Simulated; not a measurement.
Run report: ZnC64, geometry relaxation (part 1 of 2)

The run: geometry relaxation of ZnC64 (defect cell, 65 atoms in the cell). Method and program: DFT, PBEsol, PAW, plane waves.

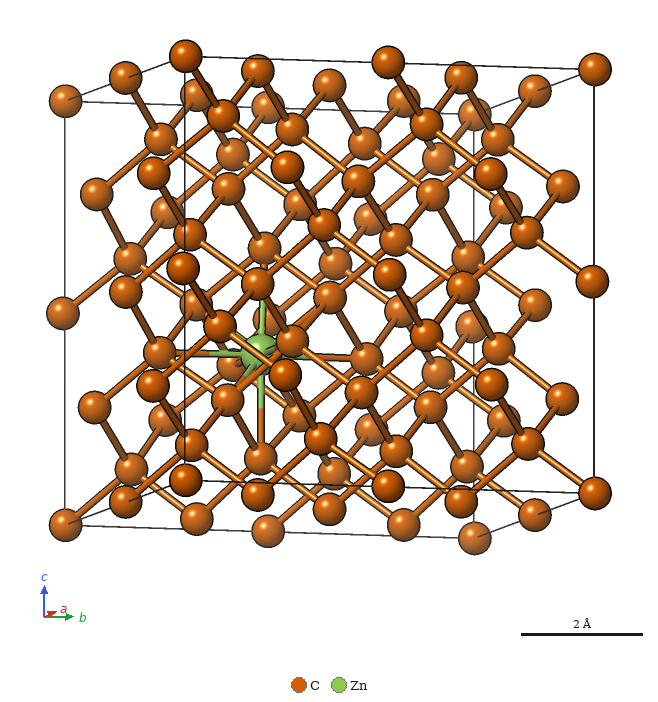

*The input geometry (ball-and-stick view of the cell of the calculation, seen at an oblique angle). An atom can appear more than once, as a periodic image.*

Input file
```yaml
crystal:
  lattice:
    - [7.107606, 0.000000, 0.000000]
    - [0.000000, 7.107606, 0.000000]
    - [0.000000, 0.000000, 7.107606]
  atoms:
    - { symbol: C, position: [0.996468, 0.003574, 0.000576] }
    - { symbol: C, position: [0.002001, 0.995442, 0.499349] }
    - { symbol: C, position: [0.000544, 0.497225, 0.001155] }
    - { symbol: C, position: [0.002624, 0.500040, 0.499936] }
    - { symbol: C, position: [0.498072, 0.002974, 0.002341] }
    - { symbol: C, position: [0.502501, 0.002203, 0.497070] }
    - { symbol: C, position: [0.500809, 0.500399, 0.999991] }
    - { symbol: C, position: [0.505725, 0.500234, 0.498960] }
    - { symbol: C, position: [0.128490, 0.125803, 0.121932] }
    - { symbol: C, position: [0.123566, 0.124091, 0.619151] }
    - { symbol: C, position: [0.120292, 0.623446, 0.127999] }
    - { symbol: C, position: [0.122255, 0.626116, 0.623552] }
    - { symbol: C, position: [0.625124, 0.127045, 0.126197] }
    - { symbol: C, position: [0.624059, 0.123305, 0.622987] }
    - { symbol: C, position: [0.618859, 0.628721, 0.128434] }
    - { symbol: C, position: [0.629756, 0.624772, 0.625716] }
    - { symbol: C, position: [0.250232, 0.249732, 0.995758] }
    - { symbol: C, position: [0.245359, 0.249523, 0.502267] }
    - { symbol: C, position: [0.252540, 0.754571, 0.997420] }
    - { symbol: C, position: [0.251735, 0.748122, 0.501834] }
    - { symbol: C, position: [0.748600, 0.252438, 0.999869] }
    - { symbol: C, position: [0.745896, 0.252756, 0.497847] }
    - { symbol: C, position: [0.748113, 0.749556, 0.999553] }
    - { symbol: C, position: [0.751929, 0.752738, 0.504403] }
    - { symbol: C, position: [0.373020, 0.369964, 0.129270] }
    - { symbol: C, position: [0.374643, 0.378697, 0.625228] }
    - { symbol: C, position: [0.376751, 0.872650, 0.125569] }
    - { symbol: C, position: [0.373672, 0.876439, 0.619685] }
    - { symbol: C, position: [0.872904, 0.369580, 0.122489] }
    - { symbol: C, position: [0.877781, 0.376501, 0.626756] }
    - { symbol: C, position: [0.874569, 0.875650, 0.126406] }
    - { symbol: C, position: [0.873320, 0.873138, 0.624777] }
    - { symbol: C, position: [0.252379, 0.999273, 0.250831] }
    - { symbol: C, position: [0.249486, 0.005273, 0.754056] }
    - { symbol: C, position: [0.251261, 0.500078, 0.247586] }
    - { symbol: C, position: [0.248289, 0.502717, 0.746288] }
    - { symbol: C, position: [0.748566, 0.996255, 0.249235] }
    - { symbol: C, position: [0.751078, 0.997236, 0.750531] }
    - { symbol: C, position: [0.749751, 0.505435, 0.249501] }
    - { symbol: C, position: [0.749611, 0.497725, 0.747288] }
    - { symbol: C, position: [0.380411, 0.120848, 0.370140] }
    - { symbol: C, position: [0.372518, 0.126081, 0.874691] }
    - { symbol: C, position: [0.379151, 0.626755, 0.371463] }
    - { symbol: C, position: [0.371491, 0.624433, 0.880304] }
    - { symbol: C, position: [0.876575, 0.122503, 0.379789] }
    - { symbol: C, position: [0.878649, 0.129558, 0.876159] }
    - { symbol: C, position: [0.876718, 0.627188, 0.374632] }
    - { symbol: C, position: [0.874473, 0.627807, 0.872280] }
    - { symbol: C, position: [0.995520, 0.247031, 0.256301] }
    - { symbol: C, position: [0.997847, 0.251699, 0.746310] }
    - { symbol: C, position: [0.998197, 0.750661, 0.249199] }
    - { symbol: C, position: [0.999900, 0.747681, 0.745640] }
    - { symbol: C, position: [0.502499, 0.250928, 0.249648] }
    - { symbol: C, position: [0.506949, 0.251657, 0.747502] }
    - { symbol: C, position: [0.501293, 0.747045, 0.248451] }
    - { symbol: C, position: [0.505569, 0.751245, 0.749397] }
    - { symbol: C, position: [0.125438, 0.375452, 0.376216] }
    - { symbol: C, position: [0.124113, 0.375043, 0.872874] }
    - { symbol: C, position: [0.127926, 0.875811, 0.373161] }
    - { symbol: C, position: [0.126017, 0.877568, 0.877797] }
    - { symbol: C, position: [0.623113, 0.373621, 0.379503] }
    - { symbol: C, position: [0.621220, 0.374079, 0.879413] }
    - { symbol: C, position: [0.624535, 0.877279, 0.377182] }
    - { symbol: C, position: [0.625282, 0.875081, 0.870308] }
    - { symbol: Zn, position: [0.375009, 0.370174, 0.374234] }
  symmetry: { detect: false }
kpoints:
  mp_grid: { grid: [1, 1, 1], shift: [0.25, 0.25, 0.25] }
hamiltonian:
  xc: pbesol
scf:
  occupations: { method: fermi_dirac, width: 0.01 }
relax:
  f_tol: 0.03
  max_steps: 80
  escape_saddle: false
  adjacent_minimum: "off"
output:
  forces: true
  eigenvalues: true
  populations: true
  write_density: true
  write_potential: true
  elf: true
  volumetric_format: npy
```

Run on 1 × NVIDIA H100 80GB HBM3, 4 threads of AMD EPYC, 41 GiB of memory available, shared host.

Command:
```bash
dft run in.yaml --threads 4 --pin off --max-ram 38950MiB --runs-dir r --events-out ev --progress --plain --backend cuda --devices 0, --max-vram 37GiB
```

Output
```
Pseudopotentials: kind: paw
Functional definition: PBEsol
  exchange = pbesol_x
  correlation = pbesol_c
Crystal: 65 atoms, lattice volume = 359.062 Å³
Basis set: ecut = 420 eV, 7075 PW (Γ), exchange–correlation on 96×96×96 points (8 copies of the dense FFT grid, shifted against one another)
Bands: 199, of which v1, the nominal top of the filled ones, is band 134 counted from 1 (133 counted from 0)
Symmetry: 1 space group operations
k-points: 1
Non-local potential: C, projectors of the file, l = 0: 2, l = 1: 2, l = 2: 1
Non-local potential: Zn, projectors of the file, l = 0: 2, l = 1: 2, l = 2: 3, l = 3: 1
PAW form: soft (Blöchl's): semilocal exchange-correlation on the pseudo side does not see the compensation charge
PAW frozen core: C, regenerated for the run's functional, and the local potential with it (the file was generated under x = pbe(κ = 0.804, μ = 0.2195149727645171), c = pbe(β = 0.06672455060314922))
PAW frozen core: Zn, regenerated for the run's functional, and the local potential with it (the file was generated under x = pbe(κ = 0.804, μ = 0.2195149727645171), c = pbe(β = 0.06672455060314922))
PAW one-centre angular grid: C, 110 points (default); XC on 64 Gauss nodes
PAW one-centre angular grid: Zn, 590 points (default); XC on 64 Gauss nodes
Initial density: superposition of atomic densities (neutral atoms: chi_scale 0, normalization atom), corrected by the library's trained network
Initial wavefunctions: pseudopotential atomic-orbital guess
Functional: x = pbesol(κ = 0.804, μ = 0.12345679012345678), c = pbesol(β = 0.046)
SCF iter   1: F=—  HF=-19034.452911 eV  |F-HF|=—  |Δ(HF+E_count)|=         —  Δρ=2.72e-2  dr2=1.83e0  ethr=1.77e-3  ⟨swp⟩=6.0  Hψ=864  notcnv=0  defer=24
preconditioner: auto → Resta (q_TF=auto, 2.598 Å⁻¹)  ε∞=4.5  [insulator: Δε(μ)=0.196 eV  Ē_g=17.200 eV  σ=0.010 eV  W_gap=1.00  n_scr=92 (ndim 8)  ℏωp=32.1 eV  f_vac=0.000  D(μ)=0.02/eV (n_scr^D=0)  ε∞_Penn≈4.5]
SCF iter   2: F=—  HF=-19034.056416 eV  |F-HF|=—  |Δ(HF+E_count)|=   3.96e-1  Δρ=7.17e-3  dr2=1.50e-1  ethr=6.83e-4  ⟨swp⟩=3.0  Hψ=372  notcnv=0  defer=57
SCF iter   3: F=—  HF=-19033.948899 eV  |F-HF|=—  |Δ(HF+E_count)|=   1.08e-1  Δρ=7.13e-3  dr2=1.26e-1  ethr=5.58e-5  ⟨swp⟩=3.0  Hψ=291  notcnv=0  defer=57
SCF iter   4: F=—  HF=-19033.908036 eV  |F-HF|=—  |Δ(HF+E_count)|=   4.09e-2  Δρ=1.31e-3  dr2=3.27e-3  ethr=4.71e-5  ⟨swp⟩=3.0  Hψ=288  notcnv=0  defer=57
SCF iter   5: F=—  HF=-19033.912262 eV  |F-HF|=—  |Δ(HF+E_count)|=   4.23e-3  Δρ=5.06e-4  dr2=8.42e-4  ethr=1.22e-6  ⟨swp⟩=2.0  Hψ=333  notcnv=0  defer=57
SCF iter   6: F=—  HF=-19033.912433 eV  |F-HF|=—  |Δ(HF+E_count)|=   1.71e-4  Δρ=1.82e-4  dr2=2.39e-4  ethr=3.14e-7  ⟨swp⟩=2.0  Hψ=277  notcnv=0  defer=57
SCF iter   7: F=-19033.912403 eV  HF=-19033.912401 eV  |F-HF|=2.72e-6  |Δ(HF+E_count)|=   3.20e-5  Δρ=4.61e-5  dr2=4.85e-6  ethr=8.40e-9  ⟨swp⟩=19.0  Hψ=2064  notcnv=0
SCF 1 converged in 7 iterations: F = -19033.912403 eV  dr2 = 4.85e-6
  greatest PAW one-centre occupation: 0.994 electrons in one spin orbital (limit 2), on the Zn atom at site 64 (counted from 0), in its partial waves of l = 2
relax step   1: F+E_penalty+E_count = -19033.91240325 eV  Δ(F+E_penalty+E_count) = +0.000e0 eV  max|allowed force component| = 1.072e1 eV/Å  Δτ_max = 0.0000 Å  (7 SCF iters, dr2 threshold 2.25e-5 eV, accepted)
Initial density: handed on by an earlier stage of this run
Initial wavefunctions: those handed on with the density
iter 1 solved again at ethr=3.20e-4 eV; its pass at ethr=3.10e-3 eV (dr2=8.58e-1 eV) is discarded
SCF iter   1: F=—  HF=-19041.633050 eV  |F-HF|=—  |Δ(HF+E_count)|=         —  Δρ=1.80e-2  dr2=8.53e-1  ethr=3.20e-4  ⟨swp⟩=1.0  Hψ=711  notcnv=0  defer=55
preconditioner: auto → Resta (q_TF=auto, 2.598 Å⁻¹)  ε∞=4.5  [insulator: Δε(μ)=0.194 eV  Ē_g=17.060 eV  σ=0.010 eV  W_gap=1.00  n_scr=92 (ndim 8)  ℏωp=32.1 eV  f_vac=0.000  D(μ)=0.02/eV (n_scr^D=0)  ε∞_Penn≈4.5]
SCF iter   2: F=—  HF=-19041.433951 eV  |F-HF|=—  |Δ(HF+E_count)|=   1.99e-1  Δρ=8.78e-3  dr2=1.41e-1  ethr=3.18e-4  ⟨swp⟩=2.0  Hψ=207  notcnv=0  defer=55
SCF iter   3: F=—  HF=-19041.396272 eV  |F-HF|=—  |Δ(HF+E_count)|=   3.77e-2  Δρ=3.22e-3  dr2=3.05e-2  ethr=5.26e-5  ⟨swp⟩=2.0  Hψ=264  notcnv=0  defer=57
SCF iter   4: F=—  HF=-19041.392275 eV  |F-HF|=—  |Δ(HF+E_count)|=   4.00e-3  Δρ=7.88e-4  dr2=1.60e-3  ethr=1.14e-5  ⟨swp⟩=2.0  Hψ=321  notcnv=0  defer=57
SCF iter   5: F=—  HF=-19041.391884 eV  |F-HF|=—  |Δ(HF+E_count)|=   3.91e-4  Δρ=5.98e-4  dr2=8.24e-4  ethr=5.98e-7  ⟨swp⟩=2.0  Hψ=284  notcnv=0  defer=57
SCF iter   6: F=—  HF=-19041.391741 eV  |F-HF|=—  |Δ(HF+E_count)|=   1.43e-4  Δρ=1.55e-4  dr2=7.18e-5  ethr=3.07e-7  ⟨swp⟩=2.0  Hψ=256  notcnv=0  defer=57
SCF iter   7: F=-19041.391729 eV  HF=-19041.391728 eV  |F-HF|=1.15e-6  |Δ(HF+E_count)|=   1.32e-5  Δρ=2.96e-5  dr2=2.04e-6  ethr=2.68e-8  ⟨swp⟩=19.0  Hψ=2055  notcnv=0
SCF 2 converged in 7 iterations: F = -19041.391729 eV  dr2 = 2.04e-6
  greatest PAW one-centre occupation: 0.993 electrons in one spin orbital (limit 2), on the Zn atom at site 64 (counted from 0), in its partial waves of l = 2
relax step   2: F+E_penalty+E_count = -19041.39172897 eV  Δ(F+E_penalty+E_count) = -7.479e0 eV  max|allowed force component| = 6.336e0 eV/Å  Δτ_max = 0.1061 Å  (7 SCF iters, dr2 threshold 1.00e-4 eV, accepted)
iter 1 solved again at ethr=1.67e-3 eV; its pass at ethr=3.10e-3 eV (dr2=4.47e0 eV) is discarded
preconditioner: auto → Resta (q_TF=auto, 2.598 Å⁻¹)  ε∞=4.6  [insulator: Δε(μ)=1.411 eV  Ē_g=17.010 eV  σ=0.010 eV  W_gap=1.00  n_scr=92 (ndim 8)  ℏωp=32.1 eV  f_vac=0.000  D(μ)=0.00/eV (n_scr^D=0)  ε∞_Penn≈4.6]
relax step   3: F+E_penalty+E_count = -19045.42589005 eV  Δ(F+E_penalty+E_count) = -4.034e0 eV  max|allowed force component| = 2.861e0 eV/Å  Δτ_max = 0.2000 Å  (7 SCF iters, dr2 threshold 1.00e-4 eV, accepted)
preconditioner: auto → Resta (q_TF=auto, 2.598 Å⁻¹)  ε∞=4.6  [insulator: Δε(μ)=1.404 eV  Ē_g=16.944 eV  σ=0.010 eV  W_gap=1.00  n_scr=92 (ndim 8)  ℏωp=32.1 eV  f_vac=0.000  D(μ)=0.00/eV (n_scr^D=0)  ε∞_Penn≈4.6]
relax step   4: F+E_penalty+E_count = -19046.08529230 eV  Δ(F+E_penalty+E_count) = -6.594e-1 eV  max|allowed force component| = 3.472e0 eV/Å  Δτ_max = 0.1949 Å  (6 SCF iters, dr2 threshold 1.00e-4 eV, accepted)
preconditioner: auto → Resta (q_TF=auto, 2.598 Å⁻¹)  ε∞=4.6  [insulator: Δε(μ)=1.502 eV  Ē_g=16.977 eV  σ=0.010 eV  W_gap=1.00  n_scr=92 (ndim 8)  ℏωp=32.1 eV  f_vac=0.000  D(μ)=0.00/eV (n_scr^D=0)  ε∞_Penn≈4.6]
relax step   5: F+E_penalty+E_count = -19046.62042175 eV  Δ(F+E_penalty+E_count) = -5.351e-1 eV  max|allowed force component| = 3.318e0 eV/Å  Δτ_max = 0.2000 Å  (6 SCF iters, dr2 threshold 1.00e-4 eV, accepted)
preconditioner: auto → Resta (q_TF=auto, 2.598 Å⁻¹)  ε∞=4.6  [insulator: Δε(μ)=1.280 eV  Ē_g=16.956 eV  σ=0.010 eV  W_gap=1.00  n_scr=92 (ndim 8)  ℏωp=32.1 eV  f_vac=0.000  D(μ)=0.00/eV (n_scr^D=0)  ε∞_Penn≈4.6]
relax step   6: F+E_penalty+E_count = -19047.10207548 eV  Δ(F+E_penalty+E_count) = -4.817e-1 eV  max|allowed force component| = 2.015e0 eV/Å  Δτ_max = 0.0678 Å  (6 SCF iters, dr2 threshold 1.00e-4 eV, accepted)
preconditioner: auto → Resta (q_TF=auto, 2.598 Å⁻¹)  ε∞=4.6  [insulator: Δε(μ)=1.892 eV  Ē_g=16.958 eV  σ=0.010 eV  W_gap=1.00  n_scr=92 (ndim 8)  ℏωp=32.1 eV  f_vac=0.000  D(μ)=0.00/eV (n_scr^D=0)  ε∞_Penn≈4.6]
relax step   7: F+E_penalty+E_count = -19047.16618374 eV  Δ(F+E_penalty+E_count) = -6.411e-2 eV  max|allowed force component| = 1.384e0 eV/Å  Δτ_max = 0.2000 Å  (6 SCF iters, dr2 threshold 1.00e-4 eV, accepted)
preconditioner: auto → Resta (q_TF=auto, 2.598 Å⁻¹)  ε∞=4.6  [insulator: Δε(μ)=1.651 eV  Ē_g=16.968 eV  σ=0.010 eV  W_gap=1.00  n_scr=92 (ndim 8)  ℏωp=32.1 eV  f_vac=0.000  D(μ)=0.00/eV (n_scr^D=0)  ε∞_Penn≈4.6]
relax step   8: F+E_penalty+E_count = -19047.27196860 eV  Δ(F+E_penalty+E_count) = -1.058e-1 eV  max|allowed force component| = 1.169e0 eV/Å  Δτ_max = 0.0622 Å  (6 SCF iters, dr2 threshold 1.00e-4 eV, accepted)
preconditioner: auto → Resta (q_TF=auto, 2.598 Å⁻¹)  ε∞=4.6  [insulator: Δε(μ)=1.624 eV  Ē_g=16.951 eV  σ=0.010 eV  W_gap=1.00  n_scr=92 (ndim 8)  ℏωp=32.1 eV  f_vac=0.000  D(μ)=0.00/eV (n_scr^D=0)  ε∞_Penn≈4.6]
SCF iter   2: F=—  HF=-19047.333075 eV  |F-HF|=—  |Δ(HF+E_count)|=   8.58e-3  Δρ=1.79e-3  dr2=5.97e-3  ethr=1.30e-5  ⟨swp⟩=2.0  Hψ=254  notcnv=0  defer=59
SCF iter   3: F=—  HF=-19047.331113 eV  |F-HF|=—  |Δ(HF+E_count)|=   1.96e-3  Δρ=4.02e-4  dr2=3.20e-4  ethr=2.23e-6  ⟨swp⟩=2.0  Hψ=249  notcnv=0  defer=59
SCF iter   4: F=—  HF=-19047.331045 eV  |F-HF|=—  |Δ(HF+E_count)|=   6.77e-5  Δρ=2.05e-4  dr2=9.02e-5  ethr=3.73e-8  ⟨swp⟩=17.0  Hψ=2146  notcnv=0
SCF iter   5: F=-19047.331000 eV  HF=-19047.331002 eV  |F-HF|=1.31e-6  |Δ(HF+E_count)|=   4.38e-5  Δρ=4.79e-5  dr2=5.14e-6  ethr=3.37e-8  ⟨swp⟩=14.0  Hψ=2045  notcnv=0
SCF 9 converged in 5 iterations: F = -19047.331000 eV  dr2 = 5.14e-6
  greatest PAW one-centre occupation: 0.988 electrons in one spin orbital (limit 2), on the Zn atom at site 64 (counted from 0), in its partial waves of l = 2
relax step   9: F+E_penalty+E_count = -19047.33100038 eV  Δ(F+E_penalty+E_count) = -5.903e-2 eV  max|allowed force component| = 1.753e-1 eV/Å  Δτ_max = 0.0403 Å  (5 SCF iters, dr2 threshold 1.00e-4 eV, accepted)
SCF iter   1: F=—  HF=-19047.332470 eV  |F-HF|=—  |Δ(HF+E_count)|=         —  Δρ=8.29e-4  dr2=1.74e-3  ethr=6.98e-6  ⟨swp⟩=3.0  Hψ=383  notcnv=0  defer=59
preconditioner: auto → Resta (q_TF=auto, 2.598 Å⁻¹)  ε∞=4.6  [insulator: Δε(μ)=1.649 eV  Ē_g=16.953 eV  σ=0.010 eV  W_gap=1.00  n_scr=92 (ndim 8)  ℏωp=32.1 eV  f_vac=0.000  D(μ)=0.00/eV (n_scr^D=0)  ε∞_Penn≈4.6]
SCF iter   2: F=—  HF=-19047.332760 eV  |F-HF|=—  |Δ(HF+E_count)|=   2.91e-4  Δρ=3.89e-4  dr2=2.99e-4  ethr=6.49e-7  ⟨swp⟩=3.0  Hψ=313  notcnv=0  defer=59
SCF iter   3: F=—  HF=-19047.332665 eV  |F-HF|=—  |Δ(HF+E_count)|=   9.51e-5  Δρ=6.45e-5  dr2=7.95e-6  ethr=1.11e-7  ⟨swp⟩=2.0  Hψ=239  notcnv=0  defer=59
SCF iter   4: F=—  HF=-19047.332665 eV  |F-HF|=—  |Δ(HF+E_count)|=   1.16e-7  Δρ=3.45e-5  dr2=2.57e-6  ethr=7.17e-10  ⟨swp⟩=16.0  Hψ=1887  notcnv=0
SCF iter   5: F=-19047.332664 eV  HF=-19047.332664 eV  |F-HF|=1.78e-7  |Δ(HF+E_count)|=   1.27e-6  Δρ=1.06e-5  dr2=2.59e-7  ethr=7.17e-10  ⟨swp⟩=11.0  Hψ=1586  notcnv=0
SCF 10 converged in 5 iterations: F = -19047.332664 eV  dr2 = 2.59e-7
relax step  10: F+E_penalty+E_count = -19047.33266352 eV  Δ(F+E_penalty+E_count) = -1.663e-3 eV  max|allowed force component| = 9.990e-2 eV/Å  Δτ_max = 0.0070 Å  (5 SCF iters, dr2 threshold 1.92e-6 eV, accepted)
SCF iter   1: F=—  HF=-19047.332575 eV  |F-HF|=—  |Δ(HF+E_count)|=         —  Δρ=2.97e-4  dr2=2.47e-4  ethr=7.35e-7  ⟨swp⟩=2.0  Hψ=377  notcnv=0  defer=59
preconditioner: auto → Resta (q_TF=auto, 2.598 Å⁻¹)  ε∞=4.6  [insulator: Δε(μ)=1.650 eV  Ē_g=16.953 eV  σ=0.010 eV  W_gap=1.00  n_scr=92 (ndim 8)  ℏωp=32.1 eV  f_vac=0.000  D(μ)=0.00/eV (n_scr^D=0)  ε∞_Penn≈4.6]
SCF iter   2: F=—  HF=-19047.332494 eV  |F-HF|=—  |Δ(HF+E_count)|=   8.09e-5  Δρ=1.38e-4  dr2=4.02e-5  ethr=9.21e-8  ⟨swp⟩=2.0  Hψ=231  notcnv=0  defer=59
SCF iter   3: F=—  HF=-19047.333226 eV  |F-HF|=—  |Δ(HF+E_count)|=   7.31e-4  Δρ=3.08e-5  dr2=2.11e-6  ethr=1.50e-8  ⟨swp⟩=2.0  Hψ=239  notcnv=0  defer=59
SCF iter   4: F=—  HF=-19047.333225 eV  |F-HF|=—  |Δ(HF+E_count)|=   5.20e-7  Δρ=1.66e-5  dr2=5.81e-7  ethr=7.88e-10  ⟨swp⟩=2.0  Hψ=253  notcnv=0  defer=59
SCF iter   5: F=-19047.333225 eV  HF=-19047.333225 eV  |F-HF|=1.31e-8  |Δ(HF+E_count)|=   2.22e-7  Δρ=4.58e-6  dr2=5.07e-8  ethr=3.73e-11  ⟨swp⟩=11.0  Hψ=1430  notcnv=0
SCF 11 converged in 5 iterations: F = -19047.333225 eV  dr2 = 5.07e-8
relax step  11: F+E_penalty+E_count = -19047.33322482 eV  Δ(F+E_penalty+E_count) = -5.613e-4 eV  max|allowed force component| = 2.886e-2 eV/Å  Δτ_max = 0.0021 Å  (5 SCF iters, accepted)
```

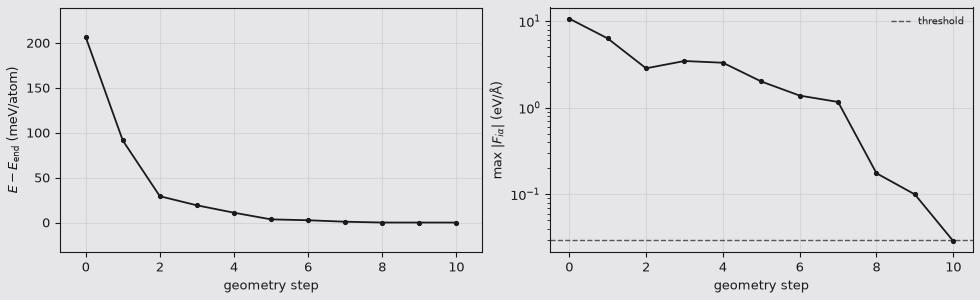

*Progress of the relaxation, step by step (the first geometry is step 0 here and step 1 in the log).*

Timing: the PBEsol relaxation behind this (65 atoms in its input) needed 32 s (wall time) on one NVIDIA H100 GPU, with 4 threads of AMD EPYC 7R13. The machine was shared, and the program was a development build.
